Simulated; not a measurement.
ZrNH2ClF2: molecular dynamics (part 1 of 4)

The run: molecular dynamics of ZrNH2ClF2. Method and program: RKS BLYP/def2-SVP.

It belongs to a series of runs on one base structure; here: dynamics from the start. Figures and captions count atoms from 1; the log counts them from 0 in places.

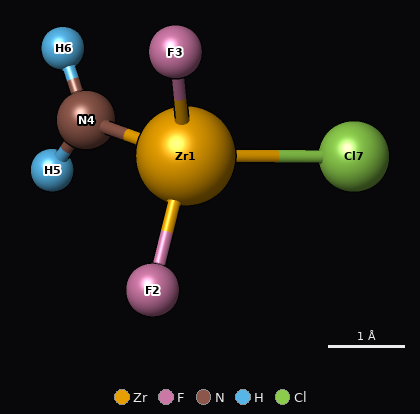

Figure 1. The input geometry (ball-and-stick view, seen at a tilt; atoms are numbered from 1 in the order of the input). Sticks mark near contacts. Bond lengths as drawn: Cl–Zr 2.39 Å, F–Zr 1.92 Å, H–N 1.03 Å and N–Zr 2.03 Å.

The input
```yaml
crystal:
  periodic: [false, false, false]
  atoms:
    - { symbol: Zr, position_ang: [-0.015159, 0.018115, 0.006649] }
    - { symbol: F, position_ang: [-0.315895, -0.059375, 1.903747] }
    - { symbol: F, position_ang: [1.824096, 0.157961, -0.534122] }
    - { symbol: "N", position_ang: [-0.95807, 1.685514, -0.673873] }
    - { symbol: H, position_ang: [-1.803261, 2.10943, -0.267682] }
    - { symbol: H, position_ang: [-0.694262, 2.230785, -1.505796] }
    - { symbol: Cl, position_ang: [-0.979549, -1.92303, -1.008422] }
basis:
  gaussian: { orbitals: def2-SVP }
hamiltonian:
  xc: blyp
md:
  timestep: 0.25
  n_steps: 100
  ensemble: nve_milne
  temperature: 2000.0
  initial_velocities: maxwell_boltzmann
  seed: 264908
  masses: [{ species: H, mass: 10.0 }]
```

Hardware: 2 threads of Arm Neoverse V2, 24 GiB of memory available, shared host.

Command:
```bash
dft run input.yaml --threads 2 --pin off --max-ram 3072MiB --backend cpu --events-out ev --progress --plain --runs-dir out
```

The program's output
```
Engine: dft, aarch64-unknown-linux-gnu
Functional definition: BLYP
  parameter beta = 0.0042
  parameter a = 0.04918
  parameter b = 0.132
  parameter c = 0.2533
  parameter d = 0.349
  exchange = b88_x(beta = beta)
  correlation = lyp_c(a = a, b = b, c = c, d = d)
1057 factors; their error is unknown
mean field evaluation 1: about -20742.7021 eV, gradient 8.6e1 eV
mean field evaluation 2: about -20606.6472 eV, gradient 2.6e2 eV
mean field evaluation 4: about -20754.9762 eV, gradient 2.8e1 eV
mean field evaluation 8: about -20756.5259 eV, gradient 2.5e-1 eV
mean field evaluation 16: about -20756.4790 eV, gradient 1.1e-3 eV
mean field -20756.47897012 eV, -762.7865329051 hartree, gradient 7.2e-5 eV, S^2 0.000000; 0 other end points of the search recorded, 0 dependent functions left out
the calculation of the forces begins
reference -20756.47938752 eV, -762.7865482442 hartree; 28, 28 occupied and 73, 73 virtual orbitals, 1057 factors
md step     0: t =     0.00 fs  T =  2000.0 K  F+E_penalty+E_count = -20756.47897012 eV  E_kin = 1.292600 eV  conserved = -20755.18637013 eV  (29 SCF iters)
these checks for a lower state are left out or cut short: starts, cluster_reference, orbital_swaps, neighbouring_geometries, increment
1057 factors; their error is unknown
mean field -20756.47852760 eV, -762.7865166429 hartree, gradient 2.1e-5 eV, S^2 0.000000; 0 other end points of the search recorded, 0 dependent functions left out
the calculation of the forces begins
reference -20756.47894500 eV, -762.7865319819 hartree; 28, 28 occupied and 73, 73 virtual orbitals, 1057 factors
md step     1: t =     0.25 fs  T =  1999.3 K  F+E_penalty+E_count = -20756.47852760 eV  E_kin = 1.292157 eV  conserved = -20755.18637072 eV  (32 SCF iters)
[... from here on the SCF iterations and repeated set-up lines of each step are left out, up to the last step ...]
md step     2: t =     0.50 fs  T =  1997.2 K  F+E_penalty+E_count = -20756.47717188 eV  E_kin = 1.290802 eV  conserved = -20755.18636971 eV  (31 SCF iters)
md step     3: t =     0.75 fs  T =  1993.7 K  F+E_penalty+E_count = -20756.47490591 eV  E_kin = 1.288536 eV  conserved = -20755.18636990 eV  (32 SCF iters)
md step     4: t =     1.00 fs  T =  1988.8 K  F+E_penalty+E_count = -20756.47174150 eV  E_kin = 1.285372 eV  conserved = -20755.18636974 eV  (31 SCF iters)
md step     5: t =     1.25 fs  T =  1982.6 K  F+E_penalty+E_count = -20756.46769908 eV  E_kin = 1.281329 eV  conserved = -20755.18636972 eV  (32 SCF iters)
md step     6: t =     1.50 fs  T =  1975.0 K  F+E_penalty+E_count = -20756.46280730 eV  E_kin = 1.276437 eV  conserved = -20755.18636991 eV  (32 SCF iters)
md step     7: t =     1.75 fs  T =  1966.2 K  F+E_penalty+E_count = -20756.45710245 eV  E_kin = 1.270733 eV  conserved = -20755.18636976 eV  (32 SCF iters)
md step     8: t =     2.00 fs  T =  1956.1 K  F+E_penalty+E_count = -20756.45062786 eV  E_kin = 1.264258 eV  conserved = -20755.18636974 eV  (32 SCF iters)
md step     9: t =     2.25 fs  T =  1945.0 K  F+E_penalty+E_count = -20756.44343310 eV  E_kin = 1.257063 eV  conserved = -20755.18636993 eV  (32 SCF iters)
md step    10: t =     2.50 fs  T =  1932.9 K  F+E_penalty+E_count = -20756.43557305 eV  E_kin = 1.249203 eV  conserved = -20755.18636975 eV  (32 SCF iters)
md step    11: t =     2.75 fs  T =  1919.8 K  F+E_penalty+E_count = -20756.42710718 eV  E_kin = 1.240737 eV  conserved = -20755.18636972 eV  (32 SCF iters)
md step    12: t =     3.00 fs  T =  1905.8 K  F+E_penalty+E_count = -20756.41809837 eV  E_kin = 1.231728 eV  conserved = -20755.18636988 eV  (31 SCF iters)
md step    13: t =     3.25 fs  T =  1891.1 K  F+E_penalty+E_count = -20756.40861198 eV  E_kin = 1.222242 eV  conserved = -20755.18636976 eV  (32 SCF iters)
md step    14: t =     3.50 fs  T =  1875.8 K  F+E_penalty+E_count = -20756.39871489 eV  E_kin = 1.212345 eV  conserved = -20755.18636975 eV  (32 SCF iters)
md step    15: t =     3.75 fs  T =  1860.0 K  F+E_penalty+E_count = -20756.38847447 eV  E_kin = 1.202105 eV  conserved = -20755.18636988 eV  (33 SCF iters)
md step    16: t =     4.00 fs  T =  1843.7 K  F+E_penalty+E_count = -20756.37795761 eV  E_kin = 1.191588 eV  conserved = -20755.18636979 eV  (32 SCF iters)
md step    17: t =     4.25 fs  T =  1827.1 K  F+E_penalty+E_count = -20756.36722986 eV  E_kin = 1.180860 eV  conserved = -20755.18636978 eV  (32 SCF iters)
md step    18: t =     4.50 fs  T =  1810.3 K  F+E_penalty+E_count = -20756.35635453 eV  E_kin = 1.169985 eV  conserved = -20755.18636989 eV  (31 SCF iters)
md step    19: t =     4.75 fs  T =  1793.3 K  F+E_penalty+E_count = -20756.34539191 eV  E_kin = 1.159022 eV  conserved = -20755.18636981 eV  (32 SCF iters)
md step    20: t =     5.00 fs  T =  1776.3 K  F+E_penalty+E_count = -20756.33439860 eV  E_kin = 1.148029 eV  conserved = -20755.18636981 eV  (32 SCF iters)
md step    21: t =     5.25 fs  T =  1759.3 K  F+E_penalty+E_count = -20756.32342695 eV  E_kin = 1.137057 eV  conserved = -20755.18636989 eV  (31 SCF iters)
md step    22: t =     5.50 fs  T =  1742.5 K  F+E_penalty+E_count = -20756.31252444 eV  E_kin = 1.126155 eV  conserved = -20755.18636982 eV  (32 SCF iters)
md step    23: t =     5.75 fs  T =  1725.8 K  F+E_penalty+E_count = -20756.30173349 eV  E_kin = 1.115364 eV  conserved = -20755.18636981 eV  (31 SCF iters)
md step    24: t =     6.00 fs  T =  1709.3 K  F+E_penalty+E_count = -20756.29109104 eV  E_kin = 1.104721 eV  conserved = -20755.18636987 eV  (32 SCF iters)
md step    25: t =     6.25 fs  T =  1693.1 K  F+E_penalty+E_count = -20756.28062834 eV  E_kin = 1.094258 eV  conserved = -20755.18636985 eV  (32 SCF iters)
md step    26: t =     6.50 fs  T =  1677.2 K  F+E_penalty+E_count = -20756.27037104 eV  E_kin = 1.084001 eV  conserved = -20755.18636985 eV  (32 SCF iters)
md step    27: t =     6.75 fs  T =  1661.7 K  F+E_penalty+E_count = -20756.26033912 eV  E_kin = 1.073969 eV  conserved = -20755.18636986 eV  (32 SCF iters)
md step    28: t =     7.00 fs  T =  1646.6 K  F+E_penalty+E_count = -20756.25054697 eV  E_kin = 1.064177 eV  conserved = -20755.18636986 eV  (33 SCF iters)
md step    29: t =     7.25 fs  T =  1631.8 K  F+E_penalty+E_count = -20756.24100373 eV  E_kin = 1.054634 eV  conserved = -20755.18636986 eV  (33 SCF iters)
md step    30: t =     7.50 fs  T =  1617.4 K  F+E_penalty+E_count = -20756.23171343 eV  E_kin = 1.045344 eV  conserved = -20755.18636984 eV  (33 SCF iters)
md step    31: t =     7.75 fs  T =  1603.4 K  F+E_penalty+E_count = -20756.22267539 eV  E_kin = 1.036306 eV  conserved = -20755.18636987 eV  (33 SCF iters)
md step    32: t =     8.00 fs  T =  1589.8 K  F+E_penalty+E_count = -20756.21388460 eV  E_kin = 1.027515 eV  conserved = -20755.18636988 eV  (33 SCF iters)
md step    33: t =     8.25 fs  T =  1576.6 K  F+E_penalty+E_count = -20756.20533215 eV  E_kin = 1.018962 eV  conserved = -20755.18636982 eV  (33 SCF iters)
md step    34: t =     8.50 fs  T =  1563.7 K  F+E_penalty+E_count = -20756.19700564 eV  E_kin = 1.010636 eV  conserved = -20755.18636987 eV  (33 SCF iters)
md step    35: t =     8.75 fs  T =  1551.2 K  F+E_penalty+E_count = -20756.18888969 eV  E_kin = 1.002520 eV  conserved = -20755.18636988 eV  (33 SCF iters)
md step    36: t =     9.00 fs  T =  1538.9 K  F+E_penalty+E_count = -20756.18096647 eV  E_kin = 0.994597 eV  conserved = -20755.18636979 eV  (33 SCF iters)
md step    37: t =     9.25 fs  T =  1526.9 K  F+E_penalty+E_count = -20756.17321607 eV  E_kin = 0.986846 eV  conserved = -20755.18636992 eV  (33 SCF iters)
md step    38: t =     9.50 fs  T =  1515.2 K  F+E_penalty+E_count = -20756.16561697 eV  E_kin = 0.979247 eV  conserved = -20755.18636993 eV  (32 SCF iters)
md step    39: t =     9.75 fs  T =  1503.6 K  F+E_penalty+E_count = -20756.15814669 eV  E_kin = 0.971777 eV  conserved = -20755.18636983 eV  (33 SCF iters)
md step    40: t =    10.00 fs  T =  1492.2 K  F+E_penalty+E_count = -20756.15078200 eV  E_kin = 0.964412 eV  conserved = -20755.18636994 eV  (33 SCF iters)
md step    41: t =    10.25 fs  T =  1480.9 K  F+E_penalty+E_count = -20756.14349957 eV  E_kin = 0.957130 eV  conserved = -20755.18636995 eV  (33 SCF iters)
md step    42: t =    10.50 fs  T =  1469.8 K  F+E_penalty+E_count = -20756.13627623 eV  E_kin = 0.949906 eV  conserved = -20755.18636982 eV  (33 SCF iters)
md step    43: t =    10.75 fs  T =  1458.6 K  F+E_penalty+E_count = -20756.12908944 eV  E_kin = 0.942719 eV  conserved = -20755.18636994 eV  (33 SCF iters)
md step    44: t =    11.00 fs  T =  1447.5 K  F+E_penalty+E_count = -20756.12191766 eV  E_kin = 0.935548 eV  conserved = -20755.18636996 eV  (32 SCF iters)
md step    45: t =    11.25 fs  T =  1436.4 K  F+E_penalty+E_count = -20756.11474072 eV  E_kin = 0.928371 eV  conserved = -20755.18636981 eV  (33 SCF iters)
md step    46: t =    11.50 fs  T =  1425.3 K  F+E_penalty+E_count = -20756.10754015 eV  E_kin = 0.921170 eV  conserved = -20755.18636995 eV  (33 SCF iters)
md step    47: t =    11.75 fs  T =  1414.1 K  F+E_penalty+E_count = -20756.10029950 eV  E_kin = 0.913930 eV  conserved = -20755.18636996 eV  (33 SCF iters)
md step    48: t =    12.00 fs  T =  1402.8 K  F+E_penalty+E_count = -20756.09300468 eV  E_kin = 0.906635 eV  conserved = -20755.18636980 eV  (33 SCF iters)
md step    49: t =    12.25 fs  T =  1391.4 K  F+E_penalty+E_count = -20756.08564425 eV  E_kin = 0.899274 eV  conserved = -20755.18636995 eV  (33 SCF iters)
md step    50: t =    12.50 fs  T =  1379.9 K  F+E_penalty+E_count = -20756.07820966 eV  E_kin = 0.891840 eV  conserved = -20755.18636997 eV  (33 SCF iters)
md step    51: t =    12.75 fs  T =  1368.3 K  F+E_penalty+E_count = -20756.07069555 eV  E_kin = 0.884326 eV  conserved = -20755.18636979 eV  (33 SCF iters)
md step    52: t =    13.00 fs  T =  1356.5 K  F+E_penalty+E_count = -20756.06309994 eV  E_kin = 0.876730 eV  conserved = -20755.18636995 eV  (33 SCF iters)
md step    53: t =    13.25 fs  T =  1344.7 K  F+E_penalty+E_count = -20756.05542446 eV  E_kin = 0.869054 eV  conserved = -20755.18636997 eV  (33 SCF iters)
md step    54: t =    13.50 fs  T =  1332.7 K  F+E_penalty+E_count = -20756.04767448 eV  E_kin = 0.861305 eV  conserved = -20755.18636979 eV  (33 SCF iters)
md step    55: t =    13.75 fs  T =  1320.6 K  F+E_penalty+E_count = -20756.03985927 eV  E_kin = 0.853489 eV  conserved = -20755.18636994 eV  (33 SCF iters)
md step    56: t =    14.00 fs  T =  1308.4 K  F+E_penalty+E_count = -20756.03199200 eV  E_kin = 0.845622 eV  conserved = -20755.18636997 eV  (34 SCF iters)
md step    57: t =    14.25 fs  T =  1296.2 K  F+E_penalty+E_count = -20756.02408980 eV  E_kin = 0.837720 eV  conserved = -20755.18636984 eV  (33 SCF iters)
md step    58: t =    14.50 fs  T =  1283.9 K  F+E_penalty+E_count = -20756.01617361 eV  E_kin = 0.829804 eV  conserved = -20755.18636999 eV  (32 SCF iters)
md step    59: t =    14.75 fs  T =  1271.7 K  F+E_penalty+E_count = -20756.00826816 eV  E_kin = 0.821898 eV  conserved = -20755.18637001 eV  (32 SCF iters)
md step    60: t =    15.00 fs  T =  1259.5 K  F+E_penalty+E_count = -20756.00040160 eV  E_kin = 0.814032 eV  conserved = -20755.18636985 eV  (33 SCF iters)
md step    61: t =    15.25 fs  T =  1247.5 K  F+E_penalty+E_count = -20755.99260528 eV  E_kin = 0.806235 eV  conserved = -20755.18636999 eV  (33 SCF iters)
md step    62: t =    15.50 fs  T =  1235.6 K  F+E_penalty+E_count = -20755.98491320 eV  E_kin = 0.798543 eV  conserved = -20755.18637001 eV  (33 SCF iters)
md step    63: t =    15.75 fs  T =  1223.9 K  F+E_penalty+E_count = -20755.97736154 eV  E_kin = 0.790992 eV  conserved = -20755.18636987 eV  (33 SCF iters)
md step    64: t =    16.00 fs  T =  1212.5 K  F+E_penalty+E_count = -20755.96998801 eV  E_kin = 0.783618 eV  conserved = -20755.18636999 eV  (32 SCF iters)
md step    65: t =    16.25 fs  T =  1201.4 K  F+E_penalty+E_count = -20755.96283110 eV  E_kin = 0.776461 eV  conserved = -20755.18637000 eV  (33 SCF iters)
md step    66: t =    16.50 fs  T =  1190.7 K  F+E_penalty+E_count = -20755.95592922 eV  E_kin = 0.769559 eV  conserved = -20755.18636988 eV  (32 SCF iters)
md step    67: t =    16.75 fs  T =  1180.5 K  F+E_penalty+E_count = -20755.94931986 eV  E_kin = 0.762950 eV  conserved = -20755.18636999 eV  (33 SCF iters)
md step    68: t =    17.00 fs  T =  1170.8 K  F+E_penalty+E_count = -20755.94303856 eV  E_kin = 0.756669 eV  conserved = -20755.18637002 eV  (33 SCF iters)
md step    69: t =    17.25 fs  T =  1161.6 K  F+E_penalty+E_count = -20755.93711786 eV  E_kin = 0.750748 eV  conserved = -20755.18636992 eV  (32 SCF iters)
md step    70: t =    17.50 fs  T =  1153.1 K  F+E_penalty+E_count = -20755.93158641 eV  E_kin = 0.745216 eV  conserved = -20755.18637000 eV  (33 SCF iters)
md step    71: t =    17.75 fs  T =  1145.1 K  F+E_penalty+E_count = -20755.92646788 eV  E_kin = 0.740098 eV  conserved = -20755.18637001 eV  (33 SCF iters)
md step    72: t =    18.00 fs  T =  1137.9 K  F+E_penalty+E_count = -20755.92178012 eV  E_kin = 0.735410 eV  conserved = -20755.18637007 eV  (33 SCF iters)
md step    73: t =    18.25 fs  T =  1131.3 K  F+E_penalty+E_count = -20755.91753383 eV  E_kin = 0.731164 eV  conserved = -20755.18637013 eV  (33 SCF iters)
md step    74: t =    18.50 fs  T =  1125.4 K  F+E_penalty+E_count = -20755.91373254 eV  E_kin = 0.727362 eV  conserved = -20755.18637013 eV  (34 SCF iters)
md step    75: t =    18.75 fs  T =  1120.2 K  F+E_penalty+E_count = -20755.91037151 eV  E_kin = 0.724001 eV  conserved = -20755.18637009 eV  (34 SCF iters)
md step    76: t =    19.00 fs  T =  1115.7 K  F+E_penalty+E_count = -20755.90743744 eV  E_kin = 0.721067 eV  conserved = -20755.18637011 eV  (34 SCF iters)
md step    77: t =    19.25 fs  T =  1111.8 K  F+E_penalty+E_count = -20755.90490825 eV  E_kin = 0.718538 eV  conserved = -20755.18637011 eV  (33 SCF iters)
md step    78: t =    19.50 fs  T =  1108.4 K  F+E_penalty+E_count = -20755.90275304 eV  E_kin = 0.716383 eV  conserved = -20755.18637010 eV  (31 SCF iters)
md step    79: t =    19.75 fs  T =  1105.6 K  F+E_penalty+E_count = -20755.90093245 eV  E_kin = 0.714562 eV  conserved = -20755.18637010 eV  (34 SCF iters)
md step    80: t =    20.00 fs  T =  1103.2 K  F+E_penalty+E_count = -20755.89939906 eV  E_kin = 0.713029 eV  conserved = -20755.18637009 eV  (34 SCF iters)
md step    81: t =    20.25 fs  T =  1101.2 K  F+E_penalty+E_count = -20755.89809814 eV  E_kin = 0.711728 eV  conserved = -20755.18637011 eV  (34 SCF iters)
md step    82: t =    20.50 fs  T =  1099.5 K  F+E_penalty+E_count = -20755.89696873 eV  E_kin = 0.710599 eV  conserved = -20755.18637010 eV  (33 SCF iters)
md step    83: t =    20.75 fs  T =  1097.9 K  F+E_penalty+E_count = -20755.89594466 eV  E_kin = 0.709575 eV  conserved = -20755.18637009 eV  (34 SCF iters)
md step    84: t =    21.00 fs  T =  1096.4 K  F+E_penalty+E_count = -20755.89495610 eV  E_kin = 0.708586 eV  conserved = -20755.18637013 eV  (33 SCF iters)
md step    85: t =    21.25 fs  T =  1094.8 K  F+E_penalty+E_count = -20755.89393105 eV  E_kin = 0.707561 eV  conserved = -20755.18637008 eV  (33 SCF iters)
md step    86: t =    21.50 fs  T =  1093.0 K  F+E_penalty+E_count = -20755.89279695 eV  E_kin = 0.706427 eV  conserved = -20755.18637007 eV  (33 SCF iters)
md step    87: t =    21.75 fs  T =  1091.0 K  F+E_penalty+E_count = -20755.89148249 eV  E_kin = 0.705112 eV  conserved = -20755.18637014 eV  (34 SCF iters)
md step    88: t =    22.00 fs  T =  1088.6 K  F+E_penalty+E_count = -20755.88991934 eV  E_kin = 0.703549 eV  conserved = -20755.18637007 eV  (34 SCF iters)
md step    89: t =    22.25 fs  T =  1085.7 K  F+E_penalty+E_count = -20755.88804387 eV  E_kin = 0.701674 eV  conserved = -20755.18637005 eV  (33 SCF iters)
md step    90: t =    22.50 fs  T =  1082.2 K  F+E_penalty+E_count = -20755.88579876 eV  E_kin = 0.699429 eV  conserved = -20755.18637011 eV  (34 SCF iters)
md step    91: t =    22.75 fs  T =  1078.1 K  F+E_penalty+E_count = -20755.88313473 eV  E_kin = 0.696765 eV  conserved = -20755.18637002 eV  (33 SCF iters)
md step    92: t =    23.00 fs  T =  1073.3 K  F+E_penalty+E_count = -20755.88001158 eV  E_kin = 0.693642 eV  conserved = -20755.18637001 eV  (34 SCF iters)
md step    93: t =    23.25 fs  T =  1067.7 K  F+E_penalty+E_count = -20755.87639951 eV  E_kin = 0.690029 eV  conserved = -20755.18637011 eV  (34 SCF iters)
md step    94: t =    23.50 fs  T =  1061.3 K  F+E_penalty+E_count = -20755.87227989 eV  E_kin = 0.685910 eV  conserved = -20755.18637001 eV  (33 SCF iters)
md step    95: t =    23.75 fs  T =  1054.1 K  F+E_penalty+E_count = -20755.86764586 eV  E_kin = 0.681276 eV  conserved = -20755.18637000 eV  (34 SCF iters)
md step    96: t =    24.00 fs  T =  1046.2 K  F+E_penalty+E_count = -20755.86250251 eV  E_kin = 0.676132 eV  conserved = -20755.18637011 eV  (34 SCF iters)
md step    97: t =    24.25 fs  T =  1037.4 K  F+E_penalty+E_count = -20755.85686675 eV  E_kin = 0.670497 eV  conserved = -20755.18637002 eV  (31 SCF iters)
md step    98: t =    24.50 fs  T =  1028.0 K  F+E_penalty+E_count = -20755.85076686 eV  E_kin = 0.664397 eV  conserved = -20755.18637002 eV  (33 SCF iters)
md step    99: t =    24.75 fs  T =  1017.9 K  F+E_penalty+E_count = -20755.84424173 eV  E_kin = 0.657872 eV  conserved = -20755.18637015 eV  (33 SCF iters)
these checks for a lower state are left out or cut short: starts, cluster_reference, orbital_swaps, neighbouring_geometries, increment
1057 factors; their error is unknown
mean field -20755.83733954 eV, -762.7629534162 hartree, gradient 1.2e-5 eV, S^2 0.000000; 0 other end points of the search recorded, 0 dependent functions left out
the calculation of the forces begins
reference -20755.83775079 eV, -762.7629685296 hartree; 28, 28 occupied and 73, 73 virtual orbitals, 1057 factors
1057 factors; their error is unknown
mean field evaluation 832: about -20753.8988 eV, gradient 3.2e1 eV
mean field -20755.83733954 eV, -762.7629534162 hartree, gradient 1.3e-5 eV, S^2 0.000000; 1 other end points of the search recorded, 0 dependent functions left out
the calculation of the forces begins
reference -20755.83775079 eV, -762.7629685296 hartree; 28, 28 occupied and 73, 73 virtual orbitals, 1057 factors
md step   100: t =    25.00 fs  T =  1007.2 K  F+E_penalty+E_count = -20755.83733954 eV  E_kin = 0.650969 eV  conserved = -20755.18637006 eV  (31 SCF iters)
```

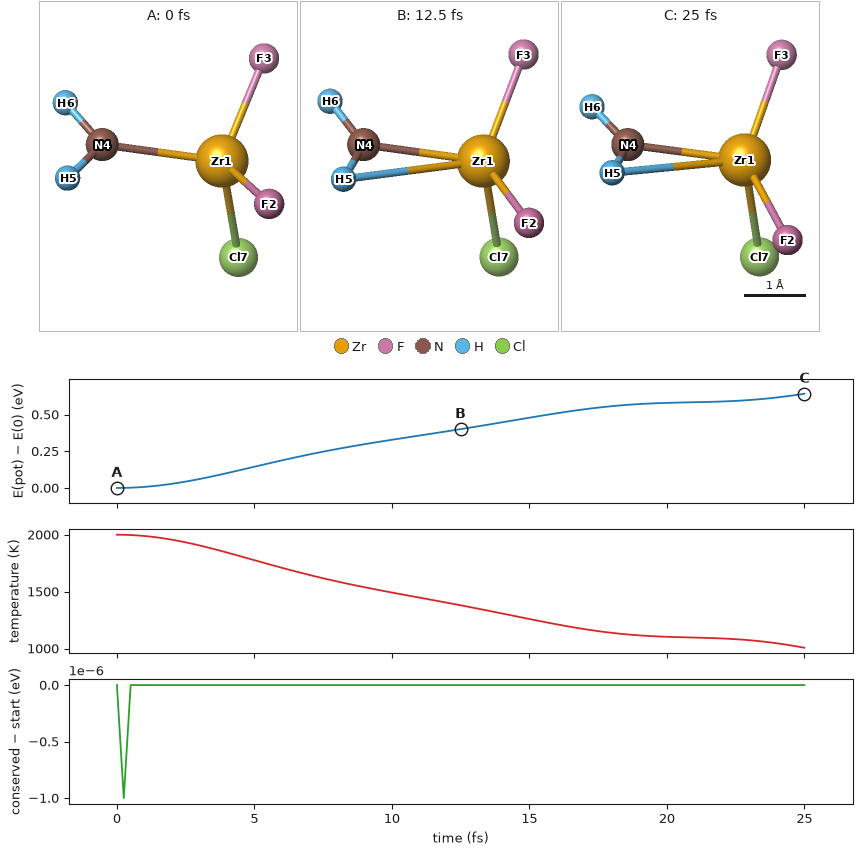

Figure 2. Frames of the molecular dynamics (ball-and-stick, seen at an oblique angle) above the curves, on which the letters mark them. The trajectory kept here has 101 frames over 25 fs. The temperature starts at 2000 K, ranges from 1007 to 2000 K and averages 1159 K over the second half. The potential energy ends 0.642 eV above its first value. The conserved quantity stays within 1e-06 eV. After an unweighted best fit of the last frame on the first, the root-mean-square displacement is 0.27 Å, and F2 has moved furthest (0.43 Å).

Time and hardware: the BLYP/def2-SVP dynamics run behind this (7 atoms in its input) needed 3.5 min on 2 threads of Arm Neoverse V2. The machine was shared, and the program was a development build.
